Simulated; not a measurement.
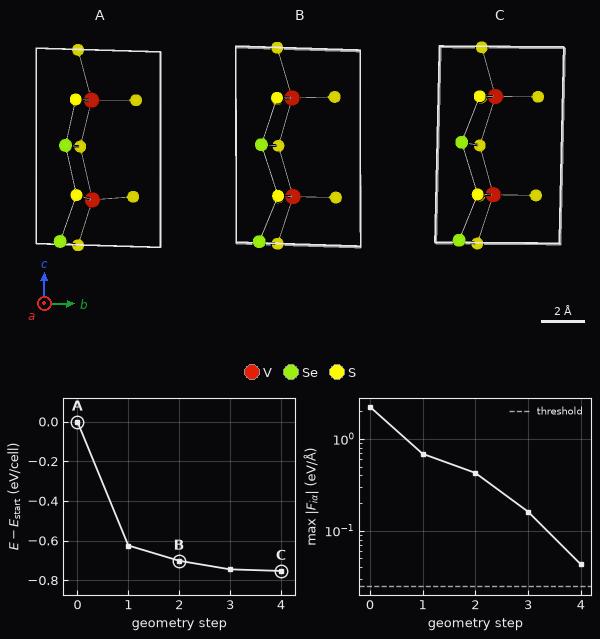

Frames of a relaxation of solid VSeS3 (a generated structure, set up in P1) (coarse preliminary run), marked on the history of the run. A ball-and-stick model of the cell of the calculation, seen along the a axis.

Theory: DFT PBE, scalar-relativistic, plane waves, PAW. Set-up: plane-wave cutoff 420 eV; k-point mesh 6 × 4 × 4; occupations gaussian; smearing width 0.2 eV; no spin polarisation; cell and atoms relaxed; force threshold 0.025 eV/Å; at most 60 steps.

Describe the path.

Answer. The run was cut off at its time limit before the relaxation converged, so the last structure is only a point on the way. The energy falls by 0.753 eV per cell of the calculation in 4 geometry steps. The largest force component goes from 2.2 to 0.043 eV/Å. Pressure: 1.96 GPa at the start and 0.05 GPa at the end. The largest move relative to the cell is that of a Se atom, 0.23 Å roughly along [−1 −3 0]. By element the largest moves are Se 0.23 Å, S 0.17 Å, V 0.15 Å. The volume changes by −0.1 %, with a 4.675 → 4.648 Å (−0.6 %), b 5.896 → 5.897 Å (0.0 %), c 9.272 → 9.310 Å (+0.4 %), α 91.7° → 89.1°, β 91.6° → 90.0°, γ 89.8° → 91.4°. Some distances before and after: S–V 2.597 → 2.422 Å, S–Se 2.418 → 2.593 Å, S–V 2.263 → 2.437 Å, S–Se 2.454 → 2.607 Å. Bond angles that change, for instance: S–Se–S 153.9° → 141.2°, S–V–S 77.2° → 86.9°, Se–S–Se 149.5° → 141.1°. The space group stays P1 (No. 1). The run took 8.2 min on 1 thread of Arm Neoverse V1 (shared host), peak memory 0.79 GiB. From step 0 to 2: a Se atom moves most (0.21 Å), volume +0.1 %, energy −0.702 eV per cell of the calculation. From step 2 to 4: a Se atom moves most (0.15 Å), volume −0.2 %, energy −51.3 meV per cell of the calculation.
